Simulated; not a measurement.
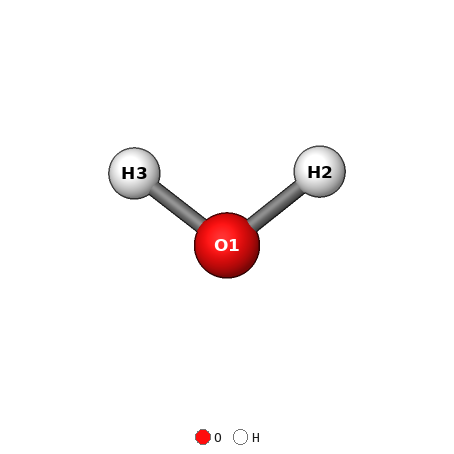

Harmonic vibrations computed with RKS PBE0-D4/def2-TZVP at a stationary point of the same level.

How many imaginary frequencies does it have?

Answer. A minimum: no imaginary frequency, and the lowest mode lies at 1623 cm⁻¹.

How many vibrational modes are there, and where do they lie?

Answer. 3 modes: 1623, 3852, 3959 cm⁻¹.

The PBE0-D4/def2-TZVP vibrational analysis behind this (3 atoms in its input) took 0.95 s (wall time) on 2 threads of Arm Neoverse V1. The host was shared with other jobs. The program was a development build.
